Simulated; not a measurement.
## Run report: CHF₃, geometry relaxation

- system: CHF₃ (molecule in a box, 5 atoms in the cell)
- method: DFT PBE+D3(BJ), scalar-relativistic, plane waves, PAW, no spin polarisation

It belongs to a series of runs on one base structure; here: gas reference in a box. Figures and captions count atoms from 1; the log counts them from 0 in places.

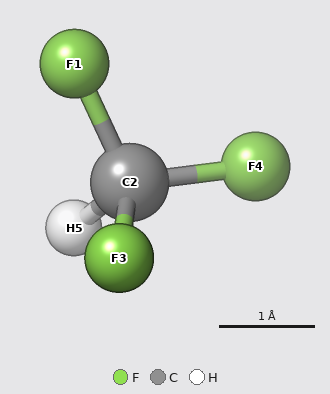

**Figure 1.** The structure as given in the input (ball-and-stick view of the molecule without its box, seen at a tilt; atoms are numbered from 1 in the order of the input). Bond lengths as drawn: C–F 1.36 to 1.41 Å and C–H 1.14 Å.

**Input**
```yaml
crystal:
  lattice:
    - [14.0, 0.0, 0.0]
    - [0.0, 14.5, 0.0]
    - [0.0, 0.0, 15.0]
  atoms:
    - { symbol: F, position: [0.5804486602, 0.4367104259, 0.4531625687] }
    - { symbol: C, position: [0.4968123541, 0.482089272, 0.4807533539] }
    - { symbol: F, position: [0.4195513398, 0.4306504495, 0.4571532377] }
    - { symbol: F, position: [0.4930334429, 0.5693495505, 0.443260665] }
    - { symbol: H, position: [0.4988992889, 0.487513875, 0.556739335] }
  symmetry: { detect: false }
basis:
  ecutwfc: 420
kpoints:
  mp_grid: { grid: [1, 1, 1] }
hamiltonian:
  xc: pbe
  dispersion: d3bj
scf:
  occupations: { method: gaussian, width: 0.005 }
output:
  forces: true
  eigenvalues: true
relax:
  adjacent_minimum: "off"
  f_tol: 0.01
  max_steps: 120
```

Launched with:
```bash
dft run input.yaml --threads 4 --pin off --max-ram 11264MiB --backend cpu --events-out ev --progress --plain --runs-dir out
```

**Output**
```
Engine: dft, x86_64-unknown-linux-gnu
Pseudopotentials: kind: paw
Pseudopotential: F, paw, valence charge 7, recommended cutoff 420 eV (normal), F.paw
Pseudopotential: C, paw, valence charge 4, recommended cutoff 420 eV (normal), C.paw
Pseudopotential: H, paw, valence charge 1, recommended cutoff 420 eV (normal), H.paw
Functional definition: PBE
  parameter kappa = 0.804
  parameter beta = 0.06672455060314922
  exchange = pbe_x(kappa = kappa, mu = beta*pi^2/3)
  correlation = pbe_c(beta = beta)
Crystal: 5 atoms, lattice volume = 3045.000 Å³
Basis set: ecut = 420 eV, 59533 PW (Γ), exchange–correlation on 192×200×216 points (8 copies of the dense FFT grid, shifted against one another)
Bands: 18, of which v1, the nominal top of the filled ones, is band 13 counted from 1 (12 counted from 0)
Symmetry: 1 space group operations
k-points: 1
Non-local potential: F, projectors of the file, l = 0: 2, l = 1: 2, l = 2: 1
Non-local potential: C, projectors of the file, l = 0: 2, l = 1: 2, l = 2: 1
Non-local potential: H, projectors of the file, l = 0: 2, l = 1: 1
PAW form: soft (Blöchl's): semilocal exchange-correlation on the pseudo side does not see the compensation charge
PAW one-centre angular grid: F, 110 points (default); XC on 64 Gauss nodes
PAW one-centre angular grid: C, 110 points (default); XC on 64 Gauss nodes
PAW one-centre angular grid: H, 110 points (default); XC on 64 Gauss nodes
Initial density: superposition of atomic densities (neutral atoms: chi_scale 0, normalization atom), corrected by the library's trained network
Initial wavefunctions: pseudopotential atomic-orbital guess
Functional: x = pbe(κ = 0.804, μ = 0.2195149727645171), c = pbe(β = 0.06672455060314922)
SCF iter   1: F=—  HF=-2690.683605 eV  |F-HF|=—  |Δ(HF+E_count)|=         —  Δρ=8.11e-4  dr2=2.20e-2  ethr=1.77e-3  ⟨swp⟩=13.0  Hψ=151  notcnv=0
preconditioner: auto → Resta (q_TF=auto, 1.233 Å⁻¹)  ε∞=1.1  [insulator: Δε(μ)=8.924 eV  Ē_g=12.533 eV  σ=0.005 eV  W_gap=1.00  n_scr=88 (ndim 8)  ℏωp=3.0 eV  f_vac=0.949  D(μ)=0.00/eV (n_scr^D=0)  ε∞_Penn≈1.1  vacuum switching on, ρ_ref=1.1e-2 e/Å³]
SCF iter   2: F=—  HF=-2690.681584 eV  |F-HF|=—  |Δ(HF+E_count)|=   2.02e-3  Δρ=4.94e-4  dr2=4.37e-3  ethr=8.46e-5  ⟨swp⟩=4.0  Hψ=46  notcnv=0  defer=1
SCF iter   3: F=—  HF=-2690.682207 eV  |F-HF|=—  |Δ(HF+E_count)|=   6.23e-4  Δρ=1.53e-4  dr2=7.44e-4  ethr=1.68e-5  ⟨swp⟩=4.0  Hψ=36  notcnv=0  defer=1
SCF iter   4: F=—  HF=-2690.683361 eV  |F-HF|=—  |Δ(HF+E_count)|=   1.15e-3  Δρ=5.28e-5  dr2=1.32e-4  ethr=2.86e-6  ⟨swp⟩=6.0  Hψ=44  notcnv=0  defer=1
SCF iter   5: F=—  HF=-2690.683787 eV  |F-HF|=—  |Δ(HF+E_count)|=   4.26e-4  Δρ=1.41e-5  dr2=6.30e-6  ethr=5.08e-7  ⟨swp⟩=6.0  Hψ=47  notcnv=0  defer=1
iter 6 did not close the SCF: its close was put off until two iterations running show no level that it waits for move by more than its bar (scf_convergence_deferred on its scf_iter line)
SCF iter   6: F=-2690.683860 eV  HF=-2690.683855 eV  |F-HF|=4.59e-6  |Δ(HF+E_count)|=   6.85e-5  Δρ=7.90e-6  dr2=1.29e-6  ethr=9.62e-9  ⟨swp⟩=17.0  Hψ=128  notcnv=0
iter 7 did not close the SCF: its close was put off until two iterations running show no level that it waits for move by more than its bar (scf_convergence_deferred on its scf_iter line)
SCF iter   7: F=-2690.683860 eV  HF=-2690.683860 eV  |F-HF|=3.20e-7  |Δ(HF+E_count)|=   4.93e-6  Δρ=2.09e-6  dr2=8.82e-8  ethr=4.97e-9  ⟨swp⟩=11.0  Hψ=116  notcnv=0
SCF iter   8: F=-2690.683860 eV  HF=-2690.683860 eV  |F-HF|=9.03e-9  |Δ(HF+E_count)|=   3.61e-7  Δρ=3.87e-7  dr2=2.40e-9  ethr=3.39e-10  ⟨swp⟩=10.0  Hψ=102  notcnv=0
SCF 1 converged in 8 iterations: F = -2690.683860 eV  dr2 = 2.40e-9
  greatest PAW one-centre occupation: 0.933 electrons in one spin orbital (limit 2), on the F atom at site 2 (counted from 0), in its partial waves of l = 0
relax step   1: F+E_penalty+E_count = -2690.68386037 eV  Δ(F+E_penalty+E_count) = +0.000e0 eV  max|allowed force component| = 1.666e0 eV/Å  Δτ_max = 0.0000 Å  (8 SCF iters, dr2 threshold 2.50e-6 eV, accepted)
Initial density: handed on by an earlier stage of this run
Initial wavefunctions: those handed on with the density
iter 1 solved again at ethr=1.60e-4 eV; its pass at ethr=3.10e-3 eV (dr2=4.15e-2 eV) is discarded
SCF iter   1: F=—  HF=-2690.817219 eV  |F-HF|=—  |Δ(HF+E_count)|=         —  Δρ=2.44e-3  dr2=4.22e-2  ethr=1.60e-4  ⟨swp⟩=3.0  Hψ=82  notcnv=0  defer=1
preconditioner: auto → Resta (q_TF=auto, 1.233 Å⁻¹)  ε∞=1.1  [insulator: Δε(μ)=9.210 eV  Ē_g=12.635 eV  σ=0.005 eV  W_gap=1.00  n_scr=88 (ndim 8)  ℏωp=3.0 eV  f_vac=0.959  D(μ)=0.00/eV (n_scr^D=0)  ε∞_Penn≈1.1  vacuum switching on, ρ_ref=1.2e-2 e/Å³]
SCF iter   2: F=—  HF=-2690.808829 eV  |F-HF|=—  |Δ(HF+E_count)|=   8.39e-3  Δρ=1.02e-3  dr2=4.86e-3  ethr=1.60e-4  ⟨swp⟩=7.0  Hψ=38  notcnv=0  defer=2
SCF iter   3: F=—  HF=-2690.809654 eV  |F-HF|=—  |Δ(HF+E_count)|=   8.25e-4  Δρ=4.29e-4  dr2=1.03e-3  ethr=1.87e-5  ⟨swp⟩=6.0  Hψ=42  notcnv=0  defer=1
SCF iter   4: F=—  HF=-2690.809898 eV  |F-HF|=—  |Δ(HF+E_count)|=   2.44e-4  Δρ=1.23e-4  dr2=1.56e-4  ethr=3.97e-6  ⟨swp⟩=6.0  Hψ=47  notcnv=0  defer=1
SCF iter   5: F=-2690.809913 eV  HF=-2690.809909 eV  |F-HF|=4.43e-6  |Δ(HF+E_count)|=   1.06e-5  Δρ=2.49e-5  dr2=3.81e-6  ethr=3.85e-7  ⟨swp⟩=16.0  Hψ=152  notcnv=0
SCF 2 converged in 5 iterations: F = -2690.809913 eV  dr2 = 3.81e-6
relax step   2: F+E_penalty+E_count = -2690.80991334 eV  Δ(F+E_penalty+E_count) = -1.261e-1 eV  max|allowed force component| = 7.758e-1 eV/Å  Δτ_max = 0.0406 Å  (5 SCF iters, dr2 threshold 1.00e-4 eV, accepted)
SCF iter   1: F=—  HF=-2690.835135 eV  |F-HF|=—  |Δ(HF+E_count)|=         —  Δρ=1.43e-3  dr2=2.63e-2  ethr=7.51e-4  ⟨swp⟩=4.0  Hψ=56  notcnv=0  defer=1
preconditioner: auto → Resta (q_TF=auto, 1.233 Å⁻¹)  ε∞=1.1  [insulator: Δε(μ)=9.093 eV  Ē_g=12.699 eV  σ=0.005 eV  W_gap=1.00  n_scr=88 (ndim 8)  ℏωp=3.0 eV  f_vac=0.959  D(μ)=0.00/eV (n_scr^D=0)  ε∞_Penn≈1.1  vacuum switching on, ρ_ref=1.2e-2 e/Å³]
SCF iter   2: F=—  HF=-2690.827745 eV  |F-HF|=—  |Δ(HF+E_count)|=   7.39e-3  Δρ=5.76e-4  dr2=2.19e-3  ethr=1.01e-4  ⟨swp⟩=5.0  Hψ=47  notcnv=0  defer=1
SCF iter   3: F=—  HF=-2690.827869 eV  |F-HF|=—  |Δ(HF+E_count)|=   1.25e-4  Δρ=2.49e-4  dr2=3.89e-4  ethr=8.44e-6  ⟨swp⟩=5.0  Hψ=42  notcnv=0  defer=1
SCF iter   4: F=—  HF=-2690.828008 eV  |F-HF|=—  |Δ(HF+E_count)|=   1.39e-4  Δρ=9.18e-5  dr2=7.98e-5  ethr=1.50e-6  ⟨swp⟩=7.0  Hψ=46  notcnv=0  defer=2
SCF iter   5: F=-2690.828022 eV  HF=-2690.828019 eV  |F-HF|=2.97e-6  |Δ(HF+E_count)|=   1.06e-5  Δρ=1.85e-5  dr2=2.33e-6  ethr=1.45e-7  ⟨swp⟩=17.0  Hψ=135  notcnv=0
SCF 3 converged in 5 iterations: F = -2690.828022 eV  dr2 = 2.33e-6
relax step   3: F+E_penalty+E_count = -2690.82802170 eV  Δ(F+E_penalty+E_count) = -1.811e-2 eV  max|allowed force component| = 5.808e-1 eV/Å  Δτ_max = 0.0276 Å  (5 SCF iters, dr2 threshold 3.76e-5 eV, accepted)
SCF iter   1: F=—  HF=-2690.834684 eV  |F-HF|=—  |Δ(HF+E_count)|=         —  Δρ=4.27e-4  dr2=3.04e-3  ethr=1.48e-4  ⟨swp⟩=4.0  Hψ=53  notcnv=0  defer=1
preconditioner: auto → Resta (q_TF=auto, 1.233 Å⁻¹)  ε∞=1.1  [insulator: Δε(μ)=9.049 eV  Ē_g=12.598 eV  σ=0.005 eV  W_gap=1.00  n_scr=88 (ndim 8)  ℏωp=3.0 eV  f_vac=0.959  D(μ)=0.00/eV (n_scr^D=0)  ε∞_Penn≈1.1  vacuum switching on, ρ_ref=1.2e-2 e/Å³]
SCF iter   2: F=—  HF=-2690.833738 eV  |F-HF|=—  |Δ(HF+E_count)|=   9.47e-4  Δρ=1.91e-4  dr2=3.25e-4  ethr=1.17e-5  ⟨swp⟩=6.0  Hψ=49  notcnv=0  defer=1
SCF iter   3: F=-2690.833709 eV  HF=-2690.833717 eV  |F-HF|=7.80e-6  |Δ(HF+E_count)|=   2.06e-5  Δρ=8.35e-5  dr2=5.92e-5  ethr=2.81e-7  ⟨swp⟩=11.0  Hψ=125  notcnv=0
SCF 4 converged in 3 iterations: F = -2690.833709 eV  dr2 = 5.92e-5
relax step   4: F+E_penalty+E_count = -2690.83370937 eV  Δ(F+E_penalty+E_count) = -5.688e-3 eV  max|allowed force component| = 6.193e-2 eV/Å  Δτ_max = 0.0105 Å  (3 SCF iters, dr2 threshold 7.32e-5 eV, accepted)
SCF iter   1: F=—  HF=-2690.833857 eV  |F-HF|=—  |Δ(HF+E_count)|=         —  Δρ=1.46e-4  dr2=2.22e-4  ethr=4.48e-6  ⟨swp⟩=3.0  Hψ=52  notcnv=0  defer=1
preconditioner: auto → Resta (q_TF=auto, 1.233 Å⁻¹)  ε∞=1.1  [insulator: Δε(μ)=9.089 eV  Ē_g=12.623 eV  σ=0.005 eV  W_gap=1.00  n_scr=88 (ndim 8)  ℏωp=3.0 eV  f_vac=0.959  D(μ)=0.00/eV (n_scr^D=0)  ε∞_Penn≈1.1  vacuum switching on, ρ_ref=1.2e-2 e/Å³]
SCF iter   2: F=—  HF=-2690.833783 eV  |F-HF|=—  |Δ(HF+E_count)|=   7.50e-5  Δρ=7.47e-5  dr2=4.52e-5  ethr=8.52e-7  ⟨swp⟩=3.0  Hψ=44  notcnv=0  defer=1
SCF iter   3: F=—  HF=-2690.833786 eV  |F-HF|=—  |Δ(HF+E_count)|=   3.62e-6  Δρ=3.44e-5  dr2=8.62e-6  ethr=1.74e-7  ⟨swp⟩=2.0  Hψ=34  notcnv=0  defer=1
iter 4 did not close the SCF: its close was put off until two iterations running show no level that it waits for move by more than its bar (scf_convergence_deferred on its scf_iter line)
SCF iter   4: F=-2690.833791 eV  HF=-2690.833790 eV  |F-HF|=4.62e-7  |Δ(HF+E_count)|=   4.30e-6  Δρ=5.11e-6  dr2=1.82e-7  ethr=9.22e-10  ⟨swp⟩=12.0  Hψ=125  notcnv=0
SCF iter   5: F=-2690.833791 eV  HF=-2690.833791 eV  |F-HF|=1.03e-8  |Δ(HF+E_count)|=   4.82e-7  Δρ=1.27e-6  dr2=2.65e-8  ethr=7.00e-10  ⟨swp⟩=7.0  Hψ=101  notcnv=0
SCF 5 converged in 5 iterations: F = -2690.833791 eV  dr2 = 2.65e-8
relax step   5: F+E_penalty+E_count = -2690.83379089 eV  Δ(F+E_penalty+E_count) = -8.152e-5 eV  max|allowed force component| = 1.499e-2 eV/Å  Δτ_max = 0.0019 Å  (5 SCF iters, dr2 threshold 2.40e-7 eV, accepted)
SCF iter   1: F=—  HF=-2690.833879 eV  |F-HF|=—  |Δ(HF+E_count)|=         —  Δρ=3.75e-5  dr2=1.31e-5  ethr=1.72e-6  ⟨swp⟩=3.0  Hψ=52  notcnv=0  defer=1
preconditioner: auto → Resta (q_TF=auto, 1.233 Å⁻¹)  ε∞=1.1  [insulator: Δε(μ)=9.091 eV  Ē_g=12.627 eV  σ=0.005 eV  W_gap=1.00  n_scr=88 (ndim 8)  ℏωp=3.0 eV  f_vac=0.959  D(μ)=0.00/eV (n_scr^D=0)  ε∞_Penn≈1.1  vacuum switching on, ρ_ref=1.2e-2 e/Å³]
SCF iter   2: F=—  HF=-2690.833814 eV  |F-HF|=—  |Δ(HF+E_count)|=   6.52e-5  Δρ=1.72e-5  dr2=2.01e-6  ethr=5.03e-8  ⟨swp⟩=3.0  Hψ=43  notcnv=0  defer=1
SCF iter   3: F=—  HF=-2690.833815 eV  |F-HF|=—  |Δ(HF+E_count)|=   1.10e-6  Δρ=7.60e-6  dr2=4.06e-7  ethr=7.74e-9  ⟨swp⟩=2.0  Hψ=27  notcnv=0  defer=1
SCF iter   4: F=-2690.833815 eV  HF=-2690.833815 eV  |F-HF|=1.39e-7  |Δ(HF+E_count)|=   5.45e-7  Δρ=1.70e-6  dr2=1.49e-8  ethr=3.85e-10  ⟨swp⟩=11.0  Hψ=107  notcnv=0
SCF 6 converged in 4 iterations: F = -2690.833815 eV  dr2 = 1.49e-8
  greatest PAW one-centre occupation: 0.933 electrons in one spin orbital (limit 2), on the F atom at site 0 (counted from 0), in its partial waves of l = 0
relax step   6: F+E_penalty+E_count = -2690.83381549 eV  Δ(F+E_penalty+E_count) = -2.459e-5 eV  max|allowed force component| = 2.045e-3 eV/Å  Δτ_max = 0.0009 Å  (4 SCF iters, accepted)
```

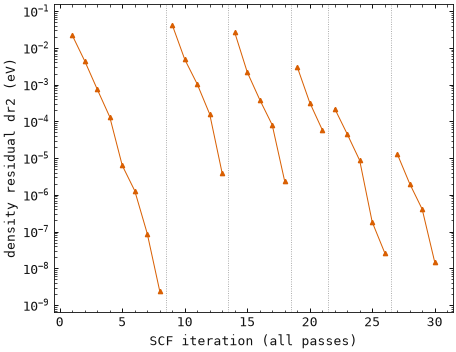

**Figure 2.** Convergence of the self-consistent field: density residual dr2 against the SCF iteration. The dotted lines part the SCF passes of the relaxation: geometry steps, rejected trials and re-solves on a re-selected basis. The 6 passes take 3 to 8 iterations each, 30 in all.

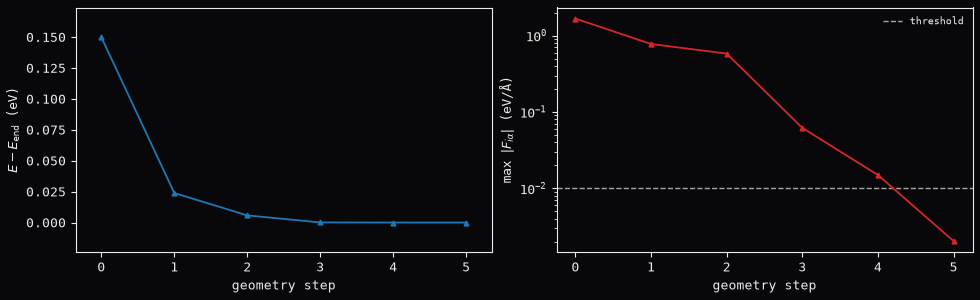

**Figure 3.** Progress of the relaxation, step by step (the first geometry is step 0 here and step 1 in the log).

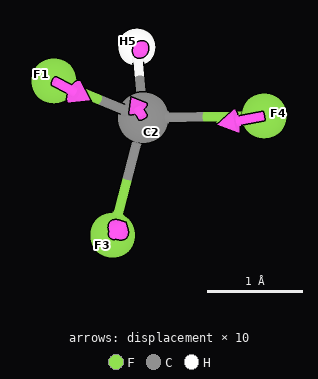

**Figure 4.** The starting structure with the displacements as pink arrows, magnified 10 times (ball-and-stick view of the molecule without its box, seen at a tilt). The two geometries are laid on each other by the best rigid fit. Over 5 geometry steps the energy falls by 0.150 eV. Largest force component: 1.7 eV/Å at the start, 0.002 eV/Å at the end. The atom that moves furthest after the best rigid fit is F4 (0.054 Å). Largest moves by element: F 0.054 Å, C 0.029 Å, H 0.022 Å. Distances before and after: F1–C2 1.405 → 1.350 Å, C2–H5 1.143 → 1.099 Å, C2–F4 1.386 → 1.350 Å, C2–F3 1.361 → 1.350 Å. Among the angles that change: F3–C2–F4 111.4° → 108.5°, F1–C2–H5 107.7° → 110.4°. (Atoms are counted from 1 in the order of the input.)

```
SCF converged after 4 iterations
Free energy (F): -2690.833815 eV
Harris-Foulkes:  -2690.833815 eV  (|F-HF|=1.39e-7)
Internal energy: -2690.833815 eV  (E = F + TS)
E sigma→0 (E₀):  -2690.833815 eV
Fermi energy:    -4.893567 eV
--- Per-component energies (eV) ---
  E_band       = -437.042188
  E_kinetic    = 718.831557
  E_local      = -6747.392521  (includes V_loc(G=0)·N_el)
  E_nonlocal   = 247.618835
  E_hartree    = 2961.145583
  E_xc         = -293.064433
  E_vxc        = -373.576961  (∫ρ·V_xc dr)
  E_paw        = -700.736497  (= ΣΔE_a)
  E_vpaw       = -204.818774  (= ΣTr[D̂ρ^β])
  E_aug_tail   = 0.004783  (compensation charges beyond the density's cutoff)
  E_ewald      = 1122.802341
  E_disp       = -0.043464  (pairwise vdW)
  E_smearing   = -0.000000  (= −TS)
  E_closure    = -0.000000  (closes the sum)
  Σ components = -2690.833815   (vs F -2690.833815, Δ=0.00e0)
--- Forces (eV/Å), atoms counted from 1 ---
  atom   1  F      0.00048142    -0.00005447     0.00059225
  atom   2  C     -0.00051311    -0.00015279    -0.00203186
  atom   3  F     -0.00023487    -0.00026220     0.00085950
  atom   4  F      0.00031439     0.00047260     0.00066564
  atom   5  H     -0.00008550    -0.00000147    -0.00002036
  max |Σ_I F_I| component: 6.52e-5 eV/Å
--- Band table (eV) ---
  k-point 0: bands = ["-33.0239", "-30.8091", "-30.8089", "-17.8259", "-14.7931", "-14.5745", "-14.5744", "-11.1917", "-11.1917", "-10.2909", "-10.2908", "-9.7063", "-9.4399", "-0.3472", "0.2246", "0.4233", "0.4475", "0.4779"]
--- Relaxed structure (6 steps of the walk, 6 accepted, 0 SCFs on fresh bases) ---
  F+E_penalty+E_count = -2690.83381549 eV   max|allowed force component| = 2.045e-3 eV/Å
  atoms:
    - { symbol: F, position: [0.577445109760976, 0.4387075510211264, 0.4531408768900082] }
    - { symbol: C, position: [0.49782720239501177, 0.4816366873715143, 0.48240060735459583] }
    - { symbol: F, position: [0.42112513671330665, 0.432133325997614, 0.4562196609514734] }
    - { symbol: F, position: [0.49316225366394456, 0.5656716421476654, 0.4438976661290577] }
    - { symbol: H, position: [0.49918538336676066, 0.4881643663620797, 0.5554103489748647] }
```

**Trajectory as extended XYZ (Å, eV, eV/Å), 6 frames, from step=1 to step=6**
```
5
Lattice="14.0000 0.0000 0.0000 0.0000 14.5000 0.0000 0.0000 0.0000 15.0000" Properties=species:S:1:pos:R:3:forces:R:3 step=1 energy=-2690.68386
F     8.1263    6.3323    6.7974   -1.5938   0.9713   0.1502
C     6.9554    6.9903    7.2113    0.7999  -0.0637   1.0844
F     5.8737    6.2444    6.8573    0.7749   0.6860  -0.2463
F     6.9025    8.2556    6.6489    0.0112  -1.6658   0.3091
H     6.9846    7.0690    8.3511    0.0077   0.0721  -1.2974
5
Lattice="14.0000 0.0000 0.0000 0.0000 14.5000 0.0000 0.0000 0.0000 15.0000" Properties=species:S:1:pos:R:3:forces:R:3 step=2 energy=-2690.80991
F     8.0988    6.3520    6.7880   -0.7756   0.4389   0.3590
C     6.9591    6.9857    7.2407    0.5960  -0.0583  -0.3845
F     5.8915    6.2603    6.8402    0.2275   0.2286   0.1133
F     6.9051    8.2151    6.6499   -0.0299  -0.5975   0.3238
H     6.9879    7.0785    8.3473   -0.0172  -0.0115  -0.4145
5
Lattice="14.0000 0.0000 0.0000 0.0000 14.5000 0.0000 0.0000 0.0000 15.0000" Properties=species:S:1:pos:R:3:forces:R:3 step=3 energy=-2690.82802
F     8.0848    6.3611    6.8046    0.1265  -0.0803  -0.2199
C     6.9691    6.9829    7.2263    0.0376   0.0459   0.5805
F     5.8961    6.2674    6.8498   -0.1604  -0.1273  -0.2146
F     6.9033    8.2026    6.6656    0.0010   0.1549  -0.2435
H     6.9892    7.0775    8.3197   -0.0033   0.0068   0.0958
5
Lattice="14.0000 0.0000 0.0000 0.0000 14.5000 0.0000 0.0000 0.0000 15.0000" Properties=species:S:1:pos:R:3:forces:R:3 step=4 energy=-2690.83371
F     8.0850    6.3608    6.7983   -0.0330   0.0150  -0.0097
C     6.9682    6.9837    7.2353    0.0619   0.0020   0.0331
F     5.8955    6.2659    6.8433   -0.0110  -0.0050  -0.0137
F     6.9040    8.2028    6.6590   -0.0034  -0.0115  -0.0120
H     6.9898    7.0784    8.3302   -0.0147   0.0002   0.0102
5
Lattice="14.0000 0.0000 0.0000 0.0000 14.5000 0.0000 0.0000 0.0000 15.0000" Properties=species:S:1:pos:R:3:forces:R:3 step=5 energy=-2690.83379
F     8.0839    6.3613    6.7970    0.0078  -0.0019   0.0057
C     6.9694    6.9838    7.2364    0.0064  -0.0002  -0.0069
F     5.8961    6.2663    6.8426   -0.0123  -0.0092   0.0101
F     6.9040    8.2017    6.6581    0.0027   0.0129   0.0061
H     6.9890    7.0785    8.3320   -0.0046  -0.0016  -0.0150
5
Lattice="14.0000 0.0000 0.0000 0.0000 14.5000 0.0000 0.0000 0.0000 15.0000" Properties=species:S:1:pos:R:3:forces:R:3 step=6 energy=-2690.83381
F     8.0842    6.3613    6.7971    0.0005  -0.0001   0.0006
C     6.9696    6.9837    7.2360   -0.0005  -0.0002  -0.0020
F     5.8958    6.2659    6.8433   -0.0002  -0.0003   0.0009
F     6.9043    8.2022    6.6585    0.0003   0.0005   0.0007
H     6.9886    7.0784    8.3312   -0.0001   0.0000   0.0000
```

**Results in brief**

```csv
quantity,value
outcome,converged
electrons treated,26
free energy,−2690.8338 eV
Fermi energy,−4.894 eV
gap on the k-point mesh,9.09 eV
final volume,3045.00 Å³
largest force (length of the vector) at the end,0.002 eV/Å
hardware,"4 threads of Intel Xeon (Granite Rapids), 128 GiB of memory available, shared host"
wall time,15 s (CPU time 50 s)
peak memory,1.4 GiB
```
